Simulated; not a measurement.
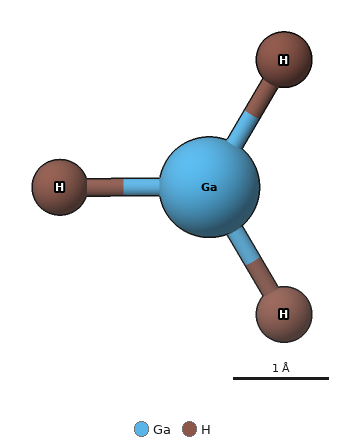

The structure as given in the input (ball-and-stick view, seen at a tilt). Sticks mark near contacts. Bond lengths as drawn: Ga–H 1.57 Å.

Run report: GaH₃, molecular dynamics (part 1 of 3)

The run: molecular dynamics of GaH₃. Method and program: RKS B3LYP-D4/def2-SVP.

It belongs to a series of runs on one base structure; here: dynamics from the start.

The input:
```yaml
crystal:
  periodic: [false, false, false]
  atoms:
    - { symbol: Ga, position_ang: [0.0, 0.0, 3.0e-06] }
    - { symbol: H, position_ang: [0.0, 0.0, 1.573107] }
    - { symbol: H, position_ang: [1.362333, 0.0, -0.786555] }
    - { symbol: H, position_ang: [-1.362333, 0.0, -0.786555] }
basis:
  gaussian: { orbitals: def2-SVP }
hamiltonian:
  xc: b3lyp
  dispersion: d4
md:
  timestep: 1.0
  n_steps: 150
  ensemble: nve
  temperature: 400.0
  initial_velocities: maxwell_boltzmann
  seed: 607502
```

Run as:
```bash
dft run input.yaml --threads 1 --pin off --max-ram 2048MiB --backend cpu --events-out ev --progress --plain --runs-dir out
```

Log:
```
Engine: dft, aarch64-unknown-linux-gnu
Functional definition: B3LYP
  parameter a0 = 0.2
  parameter ax = 0.72
  parameter ac = 0.81
  exchange = (1 - a0 - ax)*slater_x + ax*b88_x + a0*exact_x
  correlation = (1 - ac)*vwn_rpa_c + ac*lyp_c
508 factors; integrals over basis functions are off by at most 3.4e-4 eV
mean field evaluation 1: about -52419.9566 eV, gradient 2.3e1 eV
mean field evaluation 2: about -52420.0531 eV, gradient 2.6e1 eV
mean field evaluation 4: about -52420.7262 eV, gradient 1.8e-1 eV
mean field evaluation 8: about -52420.7244 eV, gradient 1.2e-3 eV
mean field -52420.72438730 eV, -1926.4260891902 hartree, gradient 1.1e-5 eV, S^2 0.000000; 0 other end points of the search recorded, 0 dependent functions left out
the calculation of the forces begins
reference -52420.72459398 eV, -1926.4260967854 hartree; 17, 17 occupied and 30, 30 virtual orbitals, 508 factors
md step     0: t =     0.00 fs  T =   400.0 K  F+E_penalty+E_count = -52420.78051715 eV  E_kin = 0.103408 eV  conserved = -52420.67710915 eV  (22 SCF iters)
these checks for a lower state are left out or cut short: starts, cluster_reference, orbital_swaps, neighbouring_geometries, increment
508 factors; integrals over basis functions are off by at most 3.3e-4 eV
mean field evaluation 16: about -52420.7186 eV, gradient 1.9e-2 eV
mean field -52420.71861143 eV, -1926.4258769309 hartree, gradient 4.9e-5 eV, S^2 0.000000; 0 other end points of the search recorded, 0 dependent functions left out
the calculation of the forces begins
reference -52420.71881785 eV, -1926.4258845165 hartree; 17, 17 occupied and 30, 30 virtual orbitals, 508 factors
md step     1: t =     1.00 fs  T =   378.4 K  F+E_penalty+E_count = -52420.77477669 eV  E_kin = 0.097824 eV  conserved = -52420.67695277 eV  (21 SCF iters, 3 dispersion substeps)
[... from here on the SCF iterations and repeated set-up lines of each step are left out, up to the last step ...]
md step     2: t =     2.00 fs  T =   323.5 K  F+E_penalty+E_count = -52420.76018426 eV  E_kin = 0.083624 eV  conserved = -52420.67655979 eV  (22 SCF iters, 3 dispersion substeps)
md step     3: t =     3.00 fs  T =   257.8 K  F+E_penalty+E_count = -52420.74278143 eV  E_kin = 0.066643 eV  conserved = -52420.67613891 eV  (22 SCF iters, 3 dispersion substeps)
md step     4: t =     4.00 fs  T =   205.4 K  F+E_penalty+E_count = -52420.72902396 eV  E_kin = 0.053102 eV  conserved = -52420.67592188 eV  (22 SCF iters, 3 dispersion substeps)
md step     5: t =     5.00 fs  T =   179.0 K  F+E_penalty+E_count = -52420.72227466 eV  E_kin = 0.046267 eV  conserved = -52420.67600807 eV  (22 SCF iters, 3 dispersion substeps)
md step     6: t =     6.00 fs  T =   174.0 K  F+E_penalty+E_count = -52420.72128220 eV  E_kin = 0.044979 eV  conserved = -52420.67630301 eV  (22 SCF iters, 3 dispersion substeps)
md step     7: t =     7.00 fs  T =   173.9 K  F+E_penalty+E_count = -52420.72155874 eV  E_kin = 0.044954 eV  conserved = -52420.67660428 eV  (22 SCF iters, 3 dispersion substeps)
md step     8: t =     8.00 fs  T =   161.3 K  F+E_penalty+E_count = -52420.71843781 eV  E_kin = 0.041698 eV  conserved = -52420.67673966 eV  (22 SCF iters, 3 dispersion substeps)
md step     9: t =     9.00 fs  T =   128.2 K  F+E_penalty+E_count = -52420.70977859 eV  E_kin = 0.033138 eV  conserved = -52420.67664049 eV  (21 SCF iters, 3 dispersion substeps)
md step    10: t =    10.00 fs  T =    80.3 K  F+E_penalty+E_count = -52420.69709997 eV  E_kin = 0.020752 eV  conserved = -52420.67634753 eV  (21 SCF iters, 3 dispersion substeps)
md step    11: t =    11.00 fs  T =    34.7 K  F+E_penalty+E_count = -52420.68496672 eV  E_kin = 0.008978 eV  conserved = -52420.67598909 eV  (21 SCF iters, 3 dispersion substeps)
md step    12: t =    12.00 fs  T =    12.5 K  F+E_penalty+E_count = -52420.67896105 eV  E_kin = 0.003223 eV  conserved = -52420.67573829 eV  (21 SCF iters, 3 dispersion substeps)
md step    13: t =    13.00 fs  T =    27.9 K  F+E_penalty+E_count = -52420.68295281 eV  E_kin = 0.007214 eV  conserved = -52420.67573878 eV  (16 SCF iters, 3 dispersion substeps)
md step    14: t =    14.00 fs  T =    80.8 K  F+E_penalty+E_count = -52420.69691140 eV  E_kin = 0.020901 eV  conserved = -52420.67601081 eV  (21 SCF iters, 3 dispersion substeps)
md step    15: t =    15.00 fs  T =   155.5 K  F+E_penalty+E_count = -52420.71661697 eV  E_kin = 0.040191 eV  conserved = -52420.67642624 eV  (21 SCF iters, 3 dispersion substeps)
md step    16: t =    16.00 fs  T =   227.6 K  F+E_penalty+E_count = -52420.73562022 eV  E_kin = 0.058837 eV  conserved = -52420.67678361 eV  (21 SCF iters, 3 dispersion substeps)
md step    17: t =    17.00 fs  T =   276.4 K  F+E_penalty+E_count = -52420.74836848 eV  E_kin = 0.071455 eV  conserved = -52420.67691360 eV  (21 SCF iters, 3 dispersion substeps)
md step    18: t =    18.00 fs  T =   294.2 K  F+E_penalty+E_count = -52420.75281929 eV  E_kin = 0.076055 eV  conserved = -52420.67676437 eV  (20 SCF iters, 3 dispersion substeps)
md step    19: t =    19.00 fs  T =   289.3 K  F+E_penalty+E_count = -52420.75122332 eV  E_kin = 0.074791 eV  conserved = -52420.67643236 eV  (21 SCF iters, 3 dispersion substeps)
md step    20: t =    20.00 fs  T =   280.4 K  F+E_penalty+E_count = -52420.74861583 eV  E_kin = 0.072492 eV  conserved = -52420.67612376 eV  (21 SCF iters, 3 dispersion substeps)
md step    21: t =    21.00 fs  T =   284.8 K  F+E_penalty+E_count = -52420.74966371 eV  E_kin = 0.073625 eV  conserved = -52420.67603854 eV  (22 SCF iters, 3 dispersion substeps)
md step    22: t =    22.00 fs  T =   307.3 K  F+E_penalty+E_count = -52420.75566382 eV  E_kin = 0.079434 eV  conserved = -52420.67622995 eV  (21 SCF iters, 3 dispersion substeps)
md step    23: t =    23.00 fs  T =   337.1 K  F+E_penalty+E_count = -52420.76371459 eV  E_kin = 0.087142 eV  conserved = -52420.67657222 eV  (22 SCF iters, 3 dispersion substeps)
md step    24: t =    24.00 fs  T =   354.8 K  F+E_penalty+E_count = -52420.76858016 eV  E_kin = 0.091719 eV  conserved = -52420.67686136 eV  (22 SCF iters, 3 dispersion substeps)
md step    25: t =    25.00 fs  T =   343.7 K  F+E_penalty+E_count = -52420.76579673 eV  E_kin = 0.088851 eV  conserved = -52420.67694575 eV  (22 SCF iters, 3 dispersion substeps)
md step    26: t =    26.00 fs  T =   298.8 K  F+E_penalty+E_count = -52420.75403038 eV  E_kin = 0.077239 eV  conserved = -52420.67679119 eV  (21 SCF iters, 3 dispersion substeps)
md step    27: t =    27.00 fs  T =   229.0 K  F+E_penalty+E_count = -52420.73567087 eV  E_kin = 0.059205 eV  conserved = -52420.67646583 eV  (22 SCF iters, 3 dispersion substeps)
md step    28: t =    28.00 fs  T =   153.5 K  F+E_penalty+E_count = -52420.71579578 eV  E_kin = 0.039693 eV  conserved = -52420.67610236 eV  (21 SCF iters, 3 dispersion substeps)
md step    29: t =    29.00 fs  T =    93.8 K  F+E_penalty+E_count = -52420.70009230 eV  E_kin = 0.024243 eV  conserved = -52420.67584930 eV  (21 SCF iters, 3 dispersion substeps)
md step    30: t =    30.00 fs  T =    64.5 K  F+E_penalty+E_count = -52420.69249837 eV  E_kin = 0.016680 eV  conserved = -52420.67581840 eV  (22 SCF iters, 3 dispersion substeps)
md step    31: t =    31.00 fs  T =    67.6 K  F+E_penalty+E_count = -52420.69349078 eV  E_kin = 0.017471 eV  conserved = -52420.67602013 eV  (21 SCF iters, 3 dispersion substeps)
md step    32: t =    32.00 fs  T =    91.2 K  F+E_penalty+E_count = -52420.69993872 eV  E_kin = 0.023587 eV  conserved = -52420.67635222 eV  (21 SCF iters, 3 dispersion substeps)
md step    33: t =    33.00 fs  T =   116.4 K  F+E_penalty+E_count = -52420.70672642 eV  E_kin = 0.030084 eV  conserved = -52420.67664212 eV  (21 SCF iters, 3 dispersion substeps)
md step    34: t =    34.00 fs  T =   126.5 K  F+E_penalty+E_count = -52420.70942821 eV  E_kin = 0.032696 eV  conserved = -52420.67673260 eV  (21 SCF iters, 3 dispersion substeps)
md step    35: t =    35.00 fs  T =   116.7 K  F+E_penalty+E_count = -52420.70673175 eV  E_kin = 0.030171 eV  conserved = -52420.67656123 eV  (21 SCF iters, 3 dispersion substeps)
md step    36: t =    36.00 fs  T =    97.3 K  F+E_penalty+E_count = -52420.70135483 eV  E_kin = 0.025145 eV  conserved = -52420.67621023 eV  (21 SCF iters, 3 dispersion substeps)
md step    37: t =    37.00 fs  T =    88.3 K  F+E_penalty+E_count = -52420.69872344 eV  E_kin = 0.022837 eV  conserved = -52420.67588660 eV  (21 SCF iters, 3 dispersion substeps)
md step    38: t =    38.00 fs  T =   108.3 K  F+E_penalty+E_count = -52420.70379207 eV  E_kin = 0.027989 eV  conserved = -52420.67580304 eV  (22 SCF iters, 3 dispersion substeps)
md step    39: t =    39.00 fs  T =   161.7 K  F+E_penalty+E_count = -52420.71782091 eV  E_kin = 0.041791 eV  conserved = -52420.67602986 eV  (21 SCF iters, 3 dispersion substeps)
md step    40: t =    40.00 fs  T =   235.5 K  F+E_penalty+E_count = -52420.73733434 eV  E_kin = 0.060892 eV  conserved = -52420.67644228 eV  (21 SCF iters, 3 dispersion substeps)
md step    41: t =    41.00 fs  T =   306.2 K  F+E_penalty+E_count = -52420.75598161 eV  E_kin = 0.079158 eV  conserved = -52420.67682345 eV  (21 SCF iters, 3 dispersion substeps)
md step    42: t =    42.00 fs  T =   351.3 K  F+E_penalty+E_count = -52420.76782441 eV  E_kin = 0.090815 eV  conserved = -52420.67700974 eV  (22 SCF iters, 3 dispersion substeps)
md step    43: t =    43.00 fs  T =   359.7 K  F+E_penalty+E_count = -52420.76993663 eV  E_kin = 0.092989 eV  conserved = -52420.67694746 eV  (21 SCF iters, 3 dispersion substeps)
md step    44: t =    44.00 fs  T =   335.1 K  F+E_penalty+E_count = -52420.76330079 eV  E_kin = 0.086618 eV  conserved = -52420.67668276 eV  (21 SCF iters, 3 dispersion substeps)
md step    45: t =    45.00 fs  T =   293.1 K  F+E_penalty+E_count = -52420.75209907 eV  E_kin = 0.075767 eV  conserved = -52420.67633232 eV  (21 SCF iters, 3 dispersion substeps)
md step    46: t =    46.00 fs  T =   254.5 K  F+E_penalty+E_count = -52420.74184873 eV  E_kin = 0.065797 eV  conserved = -52420.67605176 eV  (20 SCF iters, 3 dispersion substeps)
md step    47: t =    47.00 fs  T =   235.7 K  F+E_penalty+E_count = -52420.73691153 eV  E_kin = 0.060925 eV  conserved = -52420.67598635 eV  (21 SCF iters, 3 dispersion substeps)
md step    48: t =    48.00 fs  T =   240.2 K  F+E_penalty+E_count = -52420.73827504 eV  E_kin = 0.062091 eV  conserved = -52420.67618402 eV  (21 SCF iters, 3 dispersion substeps)
md step    49: t =    49.00 fs  T =   256.5 K  F+E_penalty+E_count = -52420.74286789 eV  E_kin = 0.066321 eV  conserved = -52420.67654689 eV  (21 SCF iters, 3 dispersion substeps)
md step    50: t =    50.00 fs  T =   263.9 K  F+E_penalty+E_count = -52420.74509351 eV  E_kin = 0.068217 eV  conserved = -52420.67687620 eV  (21 SCF iters, 3 dispersion substeps)
md step    51: t =    51.00 fs  T =   243.5 K  F+E_penalty+E_count = -52420.73992772 eV  E_kin = 0.062954 eV  conserved = -52420.67697414 eV  (21 SCF iters, 3 dispersion substeps)
md step    52: t =    52.00 fs  T =   190.3 K  F+E_penalty+E_count = -52420.72595965 eV  E_kin = 0.049207 eV  conserved = -52420.67675288 eV  (21 SCF iters, 3 dispersion substeps)
md step    53: t =    53.00 fs  T =   117.6 K  F+E_penalty+E_count = -52420.70670835 eV  E_kin = 0.030413 eV  conserved = -52420.67629516 eV  (21 SCF iters, 3 dispersion substeps)
md step    54: t =    54.00 fs  T =    52.0 K  F+E_penalty+E_count = -52420.68929005 eV  E_kin = 0.013455 eV  conserved = -52420.67583486 eV  (21 SCF iters, 3 dispersion substeps)
md step    55: t =    55.00 fs  T =    20.0 K  F+E_penalty+E_count = -52420.68080083 eV  E_kin = 0.005168 eV  conserved = -52420.67563246 eV  (17 SCF iters, 3 dispersion substeps)
md step    56: t =    56.00 fs  T =    33.1 K  F+E_penalty+E_count = -52420.68435956 eV  E_kin = 0.008560 eV  conserved = -52420.67579991 eV  (16 SCF iters, 3 dispersion substeps)
md step    57: t =    57.00 fs  T =    82.0 K  F+E_penalty+E_count = -52420.69741203 eV  E_kin = 0.021190 eV  conserved = -52420.67622227 eV  (21 SCF iters, 3 dispersion substeps)
md step    58: t =    58.00 fs  T =   142.3 K  F+E_penalty+E_count = -52420.71344085 eV  E_kin = 0.036788 eV  conserved = -52420.67665276 eV  (21 SCF iters, 3 dispersion substeps)
md step    59: t =    59.00 fs  T =   188.9 K  F+E_penalty+E_count = -52420.72571028 eV  E_kin = 0.048830 eV  conserved = -52420.67688069 eV  (21 SCF iters, 3 dispersion substeps)
md step    60: t =    60.00 fs  T =   207.9 K  F+E_penalty+E_count = -52420.73056922 eV  E_kin = 0.053742 eV  conserved = -52420.67682687 eV  (21 SCF iters, 3 dispersion substeps)
md step    61: t =    61.00 fs  T =   202.0 K  F+E_penalty+E_count = -52420.72876291 eV  E_kin = 0.052216 eV  conserved = -52420.67654698 eV  (22 SCF iters, 3 dispersion substeps)
md step    62: t =    62.00 fs  T =   187.3 K  F+E_penalty+E_count = -52420.72460128 eV  E_kin = 0.048409 eV  conserved = -52420.67619220 eV  (21 SCF iters, 3 dispersion substeps)
md step    63: t =    63.00 fs  T =   184.3 K  F+E_penalty+E_count = -52420.72359141 eV  E_kin = 0.047645 eV  conserved = -52420.67594618 eV  (21 SCF iters, 3 dispersion substeps)
md step    64: t =    64.00 fs  T =   207.3 K  F+E_penalty+E_count = -52420.72953522 eV  E_kin = 0.053588 eV  conserved = -52420.67594759 eV  (21 SCF iters, 3 dispersion substeps)
md step    65: t =    65.00 fs  T =   256.0 K  F+E_penalty+E_count = -52420.74239228 eV  E_kin = 0.066183 eV  conserved = -52420.67620952 eV  (21 SCF iters, 3 dispersion substeps)
md step    66: t =    66.00 fs  T =   315.1 K  F+E_penalty+E_count = -52420.75807881 eV  E_kin = 0.081470 eV  conserved = -52420.67660851 eV  (21 SCF iters, 3 dispersion substeps)
md step    67: t =    67.00 fs  T =   361.3 K  F+E_penalty+E_count = -52420.77035864 eV  E_kin = 0.093403 eV  conserved = -52420.67695570 eV  (21 SCF iters, 3 dispersion substeps)
md step    68: t =    68.00 fs  T =   374.1 K  F+E_penalty+E_count = -52420.77380381 eV  E_kin = 0.096721 eV  conserved = -52420.67708321 eV  (22 SCF iters, 3 dispersion substeps)
md step    69: t =    69.00 fs  T =   346.2 K  F+E_penalty+E_count = -52420.76641169 eV  E_kin = 0.089493 eV  conserved = -52420.67691845 eV  (22 SCF iters, 3 dispersion substeps)
md step    70: t =    70.00 fs  T =   287.0 K  F+E_penalty+E_count = -52420.75072245 eV  E_kin = 0.074198 eV  conserved = -52420.67652472 eV  (22 SCF iters, 3 dispersion substeps)
md step    71: t =    71.00 fs  T =   219.4 K  F+E_penalty+E_count = -52420.73280223 eV  E_kin = 0.056708 eV  conserved = -52420.67609466 eV  (22 SCF iters, 3 dispersion substeps)
md step    72: t =    72.00 fs  T =   167.9 K  F+E_penalty+E_count = -52420.71925948 eV  E_kin = 0.043402 eV  conserved = -52420.67585766 eV  (22 SCF iters, 3 dispersion substeps)
md step    73: t =    73.00 fs  T =   146.2 K  F+E_penalty+E_count = -52420.71374148 eV  E_kin = 0.037808 eV  conserved = -52420.67593298 eV  (22 SCF iters, 3 dispersion substeps)
md step    74: t =    74.00 fs  T =   150.5 K  F+E_penalty+E_count = -52420.71514001 eV  E_kin = 0.038899 eV  conserved = -52420.67624084 eV  (22 SCF iters, 3 dispersion substeps)
md step    75: t =    75.00 fs  T =   163.2 K  F+E_penalty+E_count = -52420.71875514 eV  E_kin = 0.042183 eV  conserved = -52420.67657262 eV  (22 SCF iters, 3 dispersion substeps)
md step    76: t =    76.00 fs  T =   165.1 K  F+E_penalty+E_count = -52420.71942120 eV  E_kin = 0.042677 eV  conserved = -52420.67674434 eV  (22 SCF iters, 3 dispersion substeps)
md step    77: t =    77.00 fs  T =   145.9 K  F+E_penalty+E_count = -52420.71439458 eV  E_kin = 0.037713 eV  conserved = -52420.67668170 eV  (21 SCF iters, 3 dispersion substeps)
md step    78: t =    78.00 fs  T =   108.9 K  F+E_penalty+E_count = -52420.70457631 eV  E_kin = 0.028151 eV  conserved = -52420.67642540 eV  (21 SCF iters, 3 dispersion substeps)
md step    79: t =    79.00 fs  T =    69.0 K  F+E_penalty+E_count = -52420.69393248 eV  E_kin = 0.017840 eV  conserved = -52420.67609227 eV  (21 SCF iters, 3 dispersion substeps)
md step    80: t =    80.00 fs  T =    45.8 K  F+E_penalty+E_count = -52420.68766382 eV  E_kin = 0.011833 eV  conserved = -52420.67583081 eV  (21 SCF iters, 3 dispersion substeps)
md step    81: t =    81.00 fs  T =    54.4 K  F+E_penalty+E_count = -52420.68983170 eV  E_kin = 0.014059 eV  conserved = -52420.67577290 eV  (19 SCF iters, 3 dispersion substeps)
md step    82: t =    82.00 fs  T =    98.1 K  F+E_penalty+E_count = -52420.70131447 eV  E_kin = 0.025349 eV  conserved = -52420.67596500 eV  (22 SCF iters, 3 dispersion substeps)
md step    83: t =    83.00 fs  T =   165.5 K  F+E_penalty+E_count = -52420.71911119 eV  E_kin = 0.042780 eV  conserved = -52420.67633160 eV  (21 SCF iters, 3 dispersion substeps)
md step    84: t =    84.00 fs  T =   235.2 K  F+E_penalty+E_count = -52420.73751758 eV  E_kin = 0.060809 eV  conserved = -52420.67670882 eV  (21 SCF iters, 3 dispersion substeps)
md step    85: t =    85.00 fs  T =   285.4 K  F+E_penalty+E_count = -52420.75069489 eV  E_kin = 0.073776 eV  conserved = -52420.67691917 eV  (21 SCF iters, 3 dispersion substeps)
md step    86: t =    86.00 fs  T =   303.8 K  F+E_penalty+E_count = -52420.75540896 eV  E_kin = 0.078548 eV  conserved = -52420.67686079 eV  (21 SCF iters, 3 dispersion substeps)
md step    87: t =    87.00 fs  T =   294.0 K  F+E_penalty+E_count = -52420.75257503 eV  E_kin = 0.076007 eV  conserved = -52420.67656757 eV  (22 SCF iters, 3 dispersion substeps)
md step    88: t =    88.00 fs  T =   272.6 K  F+E_penalty+E_count = -52420.74669365 eV  E_kin = 0.070483 eV  conserved = -52420.67621077 eV  (22 SCF iters, 3 dispersion substeps)
```

Time and hardware: the B3LYP-D4/def2-SVP dynamics run behind this (4 atoms in its input) took 2.1 min of wall time on one thread of Arm Neoverse V1, with a peak memory of 0.089 GiB. The host was shared with other jobs. The program was a development build.
